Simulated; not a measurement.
**In³⁺ in [Ar] 3d10 4p6 4d10 4f2: an all-electron calculation**

Aim: the levels, the sizes of the orbitals and the parts of the energy of the indium ion In3+.

Method: scalar-relativistic Kohn-Sham, LDA (Slater exchange, Perdew-Zunger correlation), spin-polarised, spherical densities, point nucleus; open shells are filled with parallel spins first. Code: a radial shooting solver on a logarithmic mesh, Libxc functionals.

**1. What is computed**

```
element       : indium (Z = 49)
charge        : +3
electrons     : 46
configuration : [Ar] 3d10 4p6 4d10 4f2
```

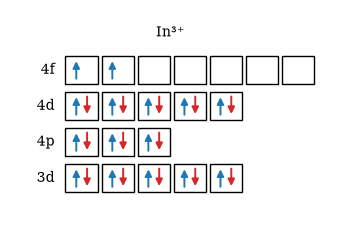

Occupation of the outer shells (arrows by Hund's rule).

In the logs a row gives level, spin channel, occupation and eigenvalue; Etot, Ekin, Encl (electron-nucleus), Eh (Hartree) and Exc are energies, all in hartree; err is the last residual, it the number of iterations.

**2. The calculation**

The run's settings:

```text
Z 49
configuration [Ar] 3d10 4p6 4d10 4f2 4s0 5p0 5d0 5f0
relativity scalar-relativistic
functional lda,pz
spin polarised
nucleus point
c 137.035999084
```

On the command line:

```bash
$ python run_ks.py task.json out
```

The same process makes all the runs of this session.

Output:

```text
1s      1   1.0000       -1020.92437766
2s      1   1.0000        -154.64609834
2p      1   3.0000        -139.11010458
3s      1   1.0000         -30.97004362
3p      1   3.0000         -25.87926734
3d      1   5.0000         -17.95078104
4p      1   3.0000          -4.67668491
4d      1   5.0000          -2.39373449
4f      1   2.0000          -0.53128075
4s      1   0.0000          -6.23246588
5p      1   0.0000          -1.17422060
5d      1   0.0000          -0.70911722
5f      1   0.0000          -0.29945492
1s      2   1.0000       -1020.92449293
2s      2   1.0000        -154.64656164
2p      2   3.0000        -139.11051547
3s      2   1.0000         -30.96891339
3p      2   3.0000         -25.87814303
3d      2   5.0000         -17.94997880
4p      2   3.0000          -4.66734009
4d      2   5.0000          -2.37959959
4f      2   0.0000          -0.48072101
4s      2   0.0000          -6.22452615
5p      2   0.0000          -1.11907550
5d      2   0.0000          -0.64950112
5f      2   0.0000          -0.28180949
Etot -5863.593400251443
Ekin 6109.850978225877
Encl -14099.04949636657
Eh 2277.756081460325
Exc -152.15096357107575
err 9.090533543285186e-10
it 16
```

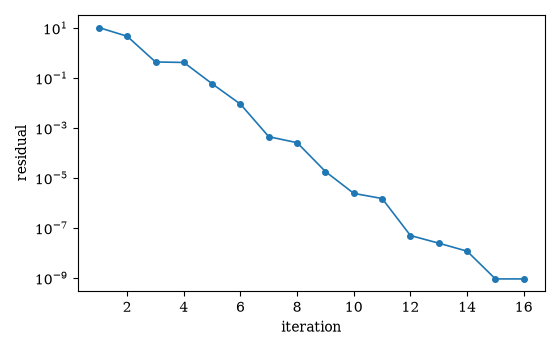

Residual of the self-consistent cycle.

**3. Shells**

From the orbitals of this run (lengths in bohr):

| level | occupation | energy (eV) | <r> | outermost maximum (interpolated) | 90 % within | nodes |
| --- | --- | --- | --- | --- | --- | --- |
| 1s down | 1 | -27781 | 0.02974 | 0.0192 | 0.0534 | 0 |
| 1s up | 1 | -27781 | 0.02974 | 0.0192 | 0.0534 | 0 |
| 2s down | 1 | -4208.1 | 0.1286 | 0.109 | 0.199 | 1 |
| 2s up | 1 | -4208.1 | 0.1286 | 0.109 | 0.199 | 1 |
| 2p down | 3 | -3785.4 | 0.1122 | 0.0869 | 0.183 | 0 |
| 2p up | 3 | -3785.4 | 0.1122 | 0.0869 | 0.183 | 0 |
| 3s up | 1 | -842.74 | 0.3490 | 0.316 | 0.513 | 2 |
| 3s down | 1 | -842.71 | 0.3489 | 0.316 | 0.513 | 2 |
| 3p up | 3 | -704.21 | 0.3472 | 0.309 | 0.522 | 1 |
| 3p down | 3 | -704.18 | 0.3472 | 0.309 | 0.522 | 1 |
| 3d up | 5 | -488.47 | 0.3241 | 0.258 | 0.511 | 0 |
| 3d down | 5 | -488.44 | 0.3241 | 0.258 | 0.511 | 0 |
| 4s up | 0 | -169.59 | 0.8342 | 0.763 | 1.21 | 3 |
| 4s down | 0 | -169.38 | 0.8337 | 0.763 | 1.20 | 3 |
| 4p up | 3 | -127.26 | 0.8980 | 0.806 | 1.32 | 2 |
| 4p down | 3 | -127.00 | 0.8970 | 0.805 | 1.31 | 2 |
| 4d up | 5 | -65.137 | 1.072 | 0.899 | 1.64 | 1 |
| 4d down | 5 | -64.752 | 1.067 | 0.897 | 1.63 | 1 |
| 5p up | 0 | -31.952 | 2.365 | 2.12 | 3.41 | 3 |
| 5p down | 0 | -30.452 | 2.344 | 2.10 | 3.38 | 3 |
| 5d up | 0 | -19.296 | 3.202 | 2.89 | 4.63 | 2 |
| 5d down | 0 | -17.674 | 3.249 | 2.88 | 4.75 | 2 |
| 4f up | 2 | -14.457 | 2.875 | 2.44 | 4.65 | 0 |
| 4f down | 0 | -13.081 | 2.872 | 2.27 | 4.76 | 0 |
| 5f up | 0 | -8.149 | 5.751 | 6.04 | 8.74 | 1 |
| 5f down | 0 | -7.668 | 6.136 | 6.37 | 9.25 | 1 |

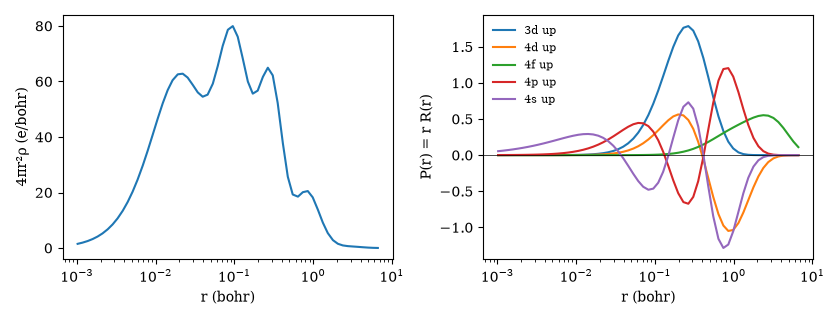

Left: shells in the radial density. Right: radial functions of the outer levels.

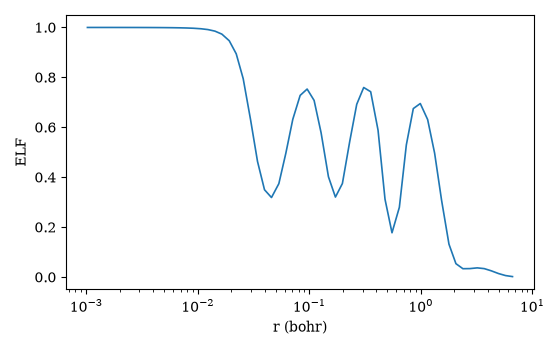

Electron localisation function against radius.

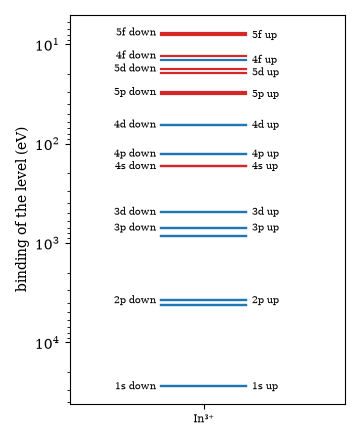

Level scheme on a logarithmic scale; filled levels blue, empty ones red.

Radial Coulomb (F) and exchange (G) integrals, eV:

| integral | shells | value |
| --- | --- | --- |
| F0 | 4f, 4f | 8.582 |
| F2 | 4f, 4f | 3.957 |
| F4 | 4f, 4f | 2.470 |
| F6 | 4f, 4f | 1.775 |
| F0 | 4f, 4d | 11.567 |
| F2 | 4f, 4d | 3.603 |
| F4 | 4f, 4d | 1.953 |
| G1 | 4f, 4d | 3.527 |
| G3 | 4f, 4d | 2.062 |
| G5 | 4f, 4d | 1.419 |

X-ray form factor f at sin θ/λ (1/Å): 0.05: 45.28, 0.15: 41.19, 0.25: 36.24, 0.4: 29.11, 0.6: 22.53, 1: 16.06, 1.5: 10.48.

**4. Results**

```
                        quantity                   value
                    total energy     -5863.59340 hartree
exchange-correlation share of it                  2.59 %
                            −T/E                  1.0420
          highest occupied level       4f up, -14.457 eV
    most extended occupied level  4f up, <r> = 2.88 bohr
 radius at density 0.001 e/bohr³               4.45 bohr
    maxima of the radial density                       4
```

**Reading.** 4 principal shells are occupied and 4 maxima appear in the radial density. Relativity lifts −T/E to 1.042. This is not the tabulated ground configuration, so its levels and sizes aren't those of the ground state, and no measured value stands beside it.

Run time: the run behind this took 0.31 s on one thread (processor not recorded).
